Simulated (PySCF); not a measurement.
# C4H6Si: core binding energies at several levels of theory, part 3 of 4

PySCF 2.14.0. Atoms count from 0. The steps go on from the part before.

## Step 6: Core holes by ΔSCF: HF, X2C

What the job is given:

```
{"job": {"kind": "xps", "xc": "HF"}, "charge": 0, "multiplicity": 1}
C      2.070587    -1.384348     0.343378
C      1.562216    -0.306234     0.109775
C      0.956718     0.952653    -0.162383
C     -0.376701     1.138508    -0.242533
Si    -1.638162    -0.233593    -0.008472
H      2.517468    -2.339379     0.549913
H      1.644805     1.795175    -0.309206
H     -0.724875     2.155517    -0.457276
H     -1.442852    -1.314153    -1.022129
H     -1.524409    -0.832694     1.355825
H     -3.006795     0.342601    -0.172349
```

Method: delta-SCF UKS HF, pcX-2 on the ionised atom, pcseg-1 elsewhere, spin-free X2C.

Output:

```text
ground state, core basis on atom 0 (C), 135 functions
  cycle   1  E = -444.30760418  |g| = 3.91e-01
  cycle   2  E = -444.36701334  |g| = 1.33e-01
  cycle   3  E = -444.37231518  |g| = 7.63e-02
  cycle   4  E = -444.37399742  |g| = 1.75e-02
  cycle   5  E = -444.37408793  |g| = 3.60e-03
  cycle   6  E = -444.37409554  |g| = 1.15e-03
  cycle   7  E = -444.37409697  |g| = 4.73e-04
  E(ground) = -444.37409697 Eh
hole in C 1s of atom 0
  cycle   1  E = -433.12459933  |g| = 1.49e+00
  cycle   2  E = -433.36521446  |g| = 9.73e-01
  cycle   3  E = -433.68660555  |g| = 1.93e-01
  cycle   4  E = -433.70364366  |g| = 5.58e-02
  cycle   5  E = -433.70613634  |g| = 2.84e-02
  cycle   6  E = -433.70800004  |g| = 2.41e-02
  cycle   7  E = -433.71024565  |g| = 2.11e-02
  cycle   8  E = -433.71402379  |g| = 1.64e-02
  cycle   9  E = -433.71673561  |g| = 8.99e-03
  cycle  10  E = -433.71692888  |g| = 8.57e-03
  cycle  11  E = -433.71737578  |g| = 7.10e-03
  cycle  12  E = -433.71813080  |g| = 4.83e-03
  cycle  13  E = -433.71844470  |g| = 2.91e-03
  cycle  14  E = -433.71842611  |g| = 2.17e-03
  cycle  15  E = -433.71846461  |g| = 7.30e-04
  cycle  16  E = -433.71846663  |g| = 4.48e-04
  E(ion) = -433.71846663 Eh   <S^2> = 1.3488   hole on atom = 1.000   binding energy = 289.954 eV
ground state, core basis on atom 1 (C), 135 functions
  cycle   1  E = -444.37555600  |g| = 2.74e-02
  cycle   2  E = -444.37563011  |g| = 9.59e-03
  cycle   3  E = -444.37564651  |g| = 5.79e-03
  cycle   4  E = -444.37565454  |g| = 3.91e-04
  E(ground) = -444.37565454 Eh
hole in C 1s of atom 1
  cycle   1  E = -433.12297992  |g| = 1.50e+00
  cycle   2  E = -433.33397262  |g| = 9.88e-01
  cycle   3  E = -433.65986285  |g| = 2.29e-01
  cycle   4  E = -433.68219084  |g| = 5.74e-02
  cycle   5  E = -433.68476403  |g| = 2.86e-02
  cycle   6  E = -433.68680824  |g| = 2.68e-02
  cycle   7  E = -433.68998457  |g| = 2.57e-02
  cycle   8  E = -433.69477474  |g| = 2.40e-02
  cycle   9  E = -433.70172454  |g| = 1.71e-02
  cycle  10  E = -433.70214821  |g| = 1.93e-02
  cycle  11  E = -433.70335756  |g| = 1.67e-02
  cycle  12  E = -433.70574708  |g| = 1.06e-02
  cycle  13  E = -433.70595621  |g| = 5.22e-03
  cycle  14  E = -433.70603140  |g| = 4.54e-03
  cycle  15  E = -433.70618181  |g| = 8.60e-04
  cycle  16  E = -433.70617569  |g| = 1.28e-03
  cycle  17  E = -433.70618471  |g| = 1.61e-04
  E(ion) = -433.70618471 Eh   <S^2> = 1.5988   hole on atom = 1.000   binding energy = 290.331 eV
ground state, core basis on atom 2 (C), 135 functions
  cycle   1  E = -444.37279586  |g| = 2.82e-02
  cycle   2  E = -444.37289622  |g| = 5.19e-03
  cycle   3  E = -444.37290496  |g| = 2.38e-03
  cycle   4  E = -444.37290656  |g| = 5.09e-04
  cycle   5  E = -444.37290679  |g| = 1.48e-04
  E(ground) = -444.37290679 Eh
hole in C 1s of atom 2
  cycle   1  E = -433.09348176  |g| = 1.50e+00
  cycle   2  E = -433.37275166  |g| = 9.10e-01
  cycle   3  E = -433.65515886  |g| = 1.69e-01
  cycle   4  E = -433.66827405  |g| = 6.30e-02
  cycle   5  E = -433.67080949  |g| = 2.52e-02
  cycle   6  E = -433.67214246  |g| = 1.80e-02
  cycle   7  E = -433.67330945  |g| = 1.44e-02
  cycle   8  E = -433.67454358  |g| = 1.29e-02
  cycle   9  E = -433.67579129  |g| = 1.08e-02
  cycle  10  E = -433.67723434  |g| = 9.14e-03
  cycle  11  E = -433.67784253  |g| = 7.82e-03
  cycle  12  E = -433.67856043  |g| = 6.28e-03
  cycle  13  E = -433.67903364  |g| = 4.62e-03
  cycle  14  E = -433.67929493  |g| = 3.43e-03
  cycle  15  E = -433.67926436  |g| = 2.85e-03
  cycle  16  E = -433.67935866  |g| = 1.40e-03
  cycle  17  E = -433.67937145  |g| = 9.90e-04
  cycle  18  E = -433.67937588  |g| = 4.81e-04
  E(ion) = -433.67937588 Eh   <S^2> = 1.2659   hole on atom = 1.000   binding energy = 290.986 eV
ground state, core basis on atom 3 (C), 135 functions
  cycle   1  E = -444.37293540  |g| = 2.79e-02
  cycle   2  E = -444.37302065  |g| = 7.61e-03
  cycle   3  E = -444.37303134  |g| = 4.56e-03
  cycle   4  E = -444.37303632  |g| = 5.86e-04
  cycle   5  E = -444.37303643  |g| = 2.66e-04
  E(ground) = -444.37303643 Eh
hole in C 1s of atom 3
  cycle   1  E = -433.12612903  |g| = 1.50e+00
  cycle   2  E = -433.39002482  |g| = 9.56e-01
  cycle   3  E = -433.71033533  |g| = 1.33e-01
  cycle   4  E = -433.72017288  |g| = 3.60e-02
  cycle   5  E = -433.72163390  |g| = 2.33e-02
  cycle   6  E = -433.72277671  |g| = 1.70e-02
  cycle   7  E = -433.72368542  |g| = 1.27e-02
  cycle   8  E = -433.72461678  |g| = 1.05e-02
  cycle   9  E = -433.72565424  |g| = 8.06e-03
  cycle  10  E = -433.72637611  |g| = 6.73e-03
  cycle  11  E = -433.72682794  |g| = 5.80e-03
  cycle  12  E = -433.72722681  |g| = 4.77e-03
  cycle  13  E = -433.72752757  |g| = 3.38e-03
  cycle  14  E = -433.72765841  |g| = 2.39e-03
  cycle  15  E = -433.72772021  |g| = 1.65e-03
  cycle  16  E = -433.72773877  |g| = 8.76e-04
  cycle  17  E = -433.72774531  |g| = 5.06e-04
  cycle  18  E = -433.72774614  |g| = 3.67e-04
  E(ion) = -433.72774614 Eh   <S^2> = 1.1698   hole on atom = 1.000   binding energy = 289.673 eV
ground state, core basis on atom 4 (Si), 146 functions
  cycle   1  E = -444.43769157  |g| = 7.27e-02
  cycle   2  E = -444.43788798  |g| = 8.21e-03
  cycle   3  E = -444.43790152  |g| = 3.48e-03
  cycle   4  E = -444.43790491  |g| = 8.78e-04
  cycle   5  E = -444.43790528  |g| = 2.61e-04
  E(ground) = -444.43790528 Eh
hole in Si 1s of atom 4
  cycle   1  E = -375.49728516  |g| = 4.32e+00
  cycle   2  E = -376.44790359  |g| = 1.00e+00
  cycle   3  E = -376.54565017  |g| = 8.48e-02
  cycle   4  E = -376.54793134  |g| = 2.51e-02
  cycle   5  E = -376.54826391  |g| = 6.92e-03
  cycle   6  E = -376.54834042  |g| = 4.07e-03
  cycle   7  E = -376.54836919  |g| = 2.03e-03
  cycle   8  E = -376.54838171  |g| = 1.11e-03
  cycle   9  E = -376.54838540  |g| = 7.68e-04
  cycle  10  E = -376.54838762  |g| = 6.63e-04
  cycle  11  E = -376.54838932  |g| = 6.44e-04
  cycle  12  E = -376.54838980  |g| = 6.49e-04
  cycle  13  E = -376.54838057  |g| = 5.36e-04
  cycle  14  E = -376.54837378  |g| = 4.29e-04
  E(ion) = -376.54837378 Eh   <S^2> = 0.7550   hole on atom = 1.000   binding energy = 1847.368 eV
hole in Si 2p of atom 4
  cycle   1  E = -440.20885218  |g| = 1.20e+00
  cycle   2  E = -440.49858066  |g| = 3.96e-01
  cycle   3  E = -440.52806859  |g| = 3.66e-02
  cycle   4  E = -440.52894623  |g| = 2.04e-02
  cycle   5  E = -440.52923776  |g| = 7.60e-03
  cycle   6  E = -440.52936691  |g| = 4.34e-03
  cycle   7  E = -440.52941079  |g| = 1.88e-03
  cycle   8  E = -440.52942043  |g| = 9.75e-04
  cycle   9  E = -440.52942278  |g| = 6.49e-04
  cycle  10  E = -440.52942414  |g| = 5.40e-04
  cycle  11  E = -440.52942514  |g| = 5.28e-04
  cycle  12  E = -440.52942496  |g| = 5.26e-04
  cycle  13  E = -440.52941906  |g| = 4.43e-04
  E(ion) = -440.52941906 Eh   <S^2> = 0.7615   hole on atom = 1.002   binding energy = 106.355 eV
  2p3/2 = 106.153 eV   2p1/2 = 106.747 eV
```

Wall time 26 s (1 thread of Arm Neoverse V1, shared host); peak memory 0.61 GiB.

Binding energies by hole, beside the orbital energy of the ground state; the difference holds orbital relaxation and, for a density functional, its self-interaction error:

| hole | stands for | environment | ΔSCF (eV; 2p as the shell's mean) | −ε (eV) | ⟨S²⟩ |
| --- | --- | --- | --- | --- | --- |
| C1s on C0 | C0 | terminal alkyne carbon | 289.95 (doubtful) | 306.1 | 1.349 |
| C1s on C1 | C1 | alkyne carbon | 290.33 (doubtful) | 306.2 | 1.599 |
| C1s on C2 | C2 | alkene CH | 290.99 (doubtful) | 306.9 | 1.266 |
| C1s on C3 | C3 | alkene CH | 289.67 (doubtful) | 306.0 | 1.170 |
| Si1s on Si4 | Si4 | silicon bonded to C, 3 H | 1847.37 | 1876.0 | 0.755 |
| Si2p on Si4 | Si4 | silicon bonded to C, 3 H | 106.35 | 115.1 | 0.762 |

Doubtful: the ion did not converge, its hole moved, or its ⟨S²⟩ is well above 0.75.

With the spin-orbit splitting: Si4 2p3/2 106.15, 2p1/2 106.75 eV. The table gives each 2p level as the mean over the whole 2p shell (two parts 2p3/2, one part 2p1/2), which differs a little from the single hole in the log.

## Step 7: Core-electron binding energies: SCAN, X2C

The job, as its differences from that of step 6:

```diff
@@ -1,2 +1,2 @@
-{"job": {"kind": "xps", "xc": "HF"}, "charge": 0, "multiplicity": 1}
+{"job": {"kind": "xps", "basis": "pcX-1"}, "charge": 0, "multiplicity": 1}
 C      2.070587    -1.384348     0.343378
```

Method: delta-SCF UKS SCAN, pcX-1 on the ionised atom, pcseg-1 elsewhere, spin-free X2C.

Output:

```text
ground state, core basis on atom 0 (C), 114 functions
  cycle   1  E = -445.85882741  |g| = 4.01e-01
  cycle   2  E = -445.84681403  |g| = 4.40e-01
  cycle   3  E = -445.89707595  |g| = 1.48e-01
  cycle   4  E = -445.90273940  |g| = 5.52e-02
  cycle   5  E = -445.90351793  |g| = 1.89e-02
  cycle   6  E = -445.90360465  |g| = 6.92e-03
  cycle   7  E = -445.90361969  |g| = 8.97e-04
  cycle   8  E = -445.90361886  |g| = 4.48e-04
  E(ground) = -445.94195671 Eh
hole in C 1s of atom 0
  cycle   1  E = -434.64968425  |g| = 1.50e+00
  cycle   2  E = -431.73681454  |g| = 2.36e+00
  cycle   3  E = -434.84281864  |g| = 7.28e-01
  cycle   4  E = -435.02584855  |g| = 6.17e-01
  cycle   5  E = -435.21429195  |g| = 1.96e-01
  cycle   6  E = -435.23103712  |g| = 5.88e-02
  cycle   7  E = -435.23320291  |g| = 2.12e-02
  cycle   8  E = -435.23358815  |g| = 1.32e-02
  cycle   9  E = -435.23376405  |g| = 6.80e-03
  cycle  10  E = -435.23393466  |g| = 4.35e-03
  cycle  11  E = -435.23398723  |g| = 1.80e-03
  cycle  12  E = -435.23399750  |g| = 1.16e-03
  cycle  13  E = -435.23400359  |g| = 6.93e-04
  cycle  14  E = -435.23400576  |g| = 3.46e-04
  E(ion) = -435.27132361 Eh   <S^2> = 0.8476   hole on atom = 1.000   binding energy = 290.363 eV
ground state, core basis on atom 1 (C), 114 functions
  cycle   1  E = -445.90165295  |g| = 6.34e-02
  cycle   2  E = -445.89422963  |g| = 1.76e-01
  cycle   3  E = -445.90259093  |g| = 1.15e-02
  cycle   4  E = -445.90262591  |g| = 4.89e-03
  cycle   5  E = -445.90263021  |g| = 1.44e-03
  cycle   6  E = -445.90263175  |g| = 6.45e-04
  cycle   7  E = -445.90263213  |g| = 1.05e-04
  E(ground) = -445.94129696 Eh
hole in C 1s of atom 1
  cycle   1  E = -434.64320025  |g| = 1.51e+00
  cycle   2  E = -432.09986017  |g| = 2.39e+00
  cycle   3  E = -434.87626269  |g| = 6.24e-01
  cycle   4  E = -434.83951340  |g| = 7.76e-01
  cycle   5  E = -435.17767014  |g| = 2.42e-01
  cycle   6  E = -435.19925400  |g| = 1.48e-01
  cycle   7  E = -435.21102460  |g| = 3.19e-02
  cycle   8  E = -435.21185214  |g| = 1.41e-02
  cycle   9  E = -435.21224324  |g| = 9.44e-03
  cycle  10  E = -435.21274583  |g| = 6.34e-03
  cycle  11  E = -435.21298061  |g| = 4.06e-03
  cycle  12  E = -435.21305521  |g| = 2.64e-03
  cycle  13  E = -435.21309592  |g| = 1.58e-03
  cycle  14  E = -435.21310697  |g| = 8.25e-04
  cycle  15  E = -435.21311019  |g| = 4.16e-04
  E(ion) = -435.25014806 Eh   <S^2> = 0.9152   hole on atom = 1.000   binding energy = 290.921 eV
ground state, core basis on atom 2 (C), 114 functions
  cycle   1  E = -445.90187583  |g| = 4.71e-02
  cycle   2  E = -445.90001794  |g| = 9.43e-02
  cycle   3  E = -445.90221763  |g| = 2.43e-02
  cycle   4  E = -445.90238455  |g| = 5.73e-03
  cycle   5  E = -445.90239233  |g| = 3.73e-03
  cycle   6  E = -445.90239461  |g| = 3.87e-04
  E(ground) = -445.94035804 Eh
hole in C 1s of atom 2
  cycle   1  E = -434.61666048  |g| = 1.51e+00
  cycle   2  E = -433.16570450  |g| = 2.13e+00
  cycle   3  E = -434.88897377  |g| = 7.18e-01
  cycle   4  E = -434.93020491  |g| = 6.27e-01
  cycle   5  E = -435.17378629  |g| = 1.80e-01
  cycle   6  E = -435.18997801  |g| = 9.84e-02
  cycle   7  E = -435.19536258  |g| = 1.87e-02
  cycle   8  E = -435.19572284  |g| = 7.33e-03
  cycle   9  E = -435.19586979  |g| = 6.12e-03
  cycle  10  E = -435.19601956  |g| = 5.11e-03
  cycle  11  E = -435.19617291  |g| = 4.23e-03
  cycle  12  E = -435.19629402  |g| = 2.28e-03
  cycle  13  E = -435.19631816  |g| = 9.59e-04
  cycle  14  E = -435.19632229  |g| = 5.17e-04
  cycle  15  E = -435.19632338  |g| = 2.70e-04
  E(ion) = -435.23333118 Eh   <S^2> = 0.8656   hole on atom = 1.000   binding energy = 291.353 eV
ground state, core basis on atom 3 (C), 114 functions
  cycle   1  E = -445.90047507  |g| = 5.61e-02
  cycle   2  E = -445.89699455  |g| = 1.24e-01
  cycle   3  E = -445.90121665  |g| = 9.16e-03
  cycle   4  E = -445.90123866  |g| = 5.84e-03
  cycle   5  E = -445.90124422  |g| = 3.71e-03
  cycle   6  E = -445.90124810  |g| = 7.88e-04
  cycle   7  E = -445.90124862  |g| = 1.44e-04
  E(ground) = -445.93906377 Eh
hole in C 1s of atom 3
  cycle   1  E = -434.64605483  |g| = 1.51e+00
  cycle   2  E = -433.16578911  |g| = 2.13e+00
  cycle   3  E = -434.93476588  |g| = 7.16e-01
  cycle   4  E = -435.02742597  |g| = 5.78e-01
  cycle   5  E = -435.21522244  |g| = 2.21e-01
  cycle   6  E = -435.24022439  |g| = 4.61e-02
  cycle   7  E = -435.24182004  |g| = 1.01e-02
  cycle   8  E = -435.24196227  |g| = 6.27e-03
  cycle   9  E = -435.24202977  |g| = 4.76e-03
  cycle  10  E = -435.24209192  |g| = 3.47e-03
  cycle  11  E = -435.24213466  |g| = 1.72e-03
  cycle  12  E = -435.24214369  |g| = 7.34e-04
  cycle  13  E = -435.24214564  |g| = 3.68e-04
  E(ion) = -435.27922227 Eh   <S^2> = 0.8251   hole on atom = 1.000   binding energy = 290.069 eV
ground state, core basis on atom 4 (Si), 126 functions
  cycle   1  E = -445.99816274  |g| = 1.85e-01
  cycle   2  E = -445.99616415  |g| = 9.40e-02
  cycle   3  E = -445.99182885  |g| = 1.48e-01
  cycle   4  E = -445.99859429  |g| = 2.20e-02
  cycle   5  E = -445.99867516  |g| = 1.30e-02
  cycle   6  E = -445.99871849  |g| = 1.38e-03
  cycle   7  E = -445.99871900  |g| = 2.42e-04
  E(ground) = -445.99436682 Eh
hole in Si 1s of atom 4
  cycle   1  E = -377.07673633  |g| = 4.35e+00
  cycle   2  E = -377.02866761  |g| = 2.14e+00
  cycle   3  E = -377.50074995  |g| = 9.42e-01
  cycle   4  E = -377.87790734  |g| = 6.27e-01
  cycle   5  E = -378.08656908  |g| = 2.75e-01
  cycle   6  E = -378.11901951  |g| = 1.57e-01
  cycle   7  E = -378.13112718  |g| = 5.10e-02
  cycle   8  E = -378.13245021  |g| = 1.28e-02
  cycle   9  E = -378.13253276  |g| = 2.81e-03
  cycle  10  E = -378.13253633  |g| = 1.08e-03
  cycle  11  E = -378.13253831  |g| = 3.46e-04
  E(ion) = -378.13657327 Eh   <S^2> = 0.7523   hole on atom = 1.000   binding energy = 1846.505 eV
hole in Si 2p of atom 4
  cycle   1  E = -441.73250717  |g| = 1.23e+00
  cycle   2  E = -441.49716745  |g| = 1.12e+00
  cycle   3  E = -441.89815897  |g| = 4.68e-01
  cycle   4  E = -442.01575914  |g| = 2.54e-01
  cycle   5  E = -442.04762388  |g| = 1.02e-01
  cycle   6  E = -442.05164436  |g| = 6.39e-02
  cycle   7  E = -442.05380204  |g| = 1.34e-02
  cycle   8  E = -442.05389842  |g| = 3.50e-03
  cycle   9  E = -442.05390372  |g| = 1.32e-03
  cycle  10  E = -442.05390562  |g| = 4.95e-04
  E(ion) = -442.06126003 Eh   <S^2> = 0.7521   hole on atom = 1.002   binding energy = 107.025 eV
  2p3/2 = 106.811 eV   2p1/2 = 107.431 eV
```

It took 28 s on 1 thread of Arm Neoverse V1, shared host; peak memory 0.54 GiB.

The holes in one table. −ε is the ground-state orbital energy:

| hole | stands for | environment | ΔSCF (eV; 2p as the shell's mean) | −ε (eV) | ⟨S²⟩ |
| --- | --- | --- | --- | --- | --- |
| C1s on C0 | C0 | terminal alkyne carbon | 290.36 | 273.9 | 0.848 |
| C1s on C1 | C1 | alkyne carbon | 290.92 (doubtful) | 274.0 | 0.915 |
| C1s on C2 | C2 | alkene CH | 291.35 (doubtful) | 274.7 | 0.866 |
| C1s on C3 | C3 | alkene CH | 290.07 | 273.9 | 0.825 |
| Si1s on Si4 | Si4 | silicon bonded to C, 3 H | 1846.50 | 1793.3 | 0.752 |
| Si2p on Si4 | Si4 | silicon bonded to C, 3 H | 107.02 | 96.2 | 0.752 |

Doubtful: the ion did not converge, its hole moved, or its ⟨S²⟩ is well above 0.75. Rows just under that mark are hardly safer.

With the spin-orbit splitting: Si4 2p3/2 106.81, 2p1/2 107.43 eV. The table gives each 2p level as the mean over the whole 2p shell (two parts 2p3/2, one part 2p1/2), which differs a little from the single hole in the log.

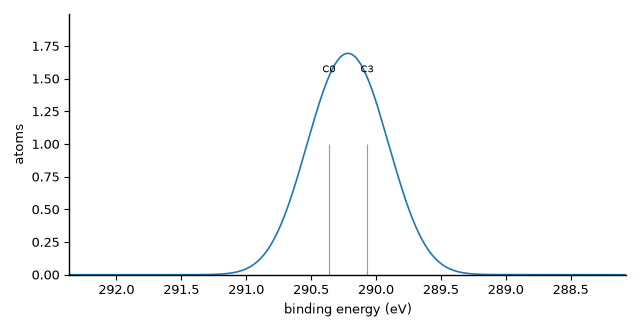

The C1s photoelectron lines, weighted by the number of atoms. Only 2 of the 4 C atoms are covered by sound results. Lines are broadened to a width of 0.60 eV (Gaussian).

(Continued in part 4 of 4.)
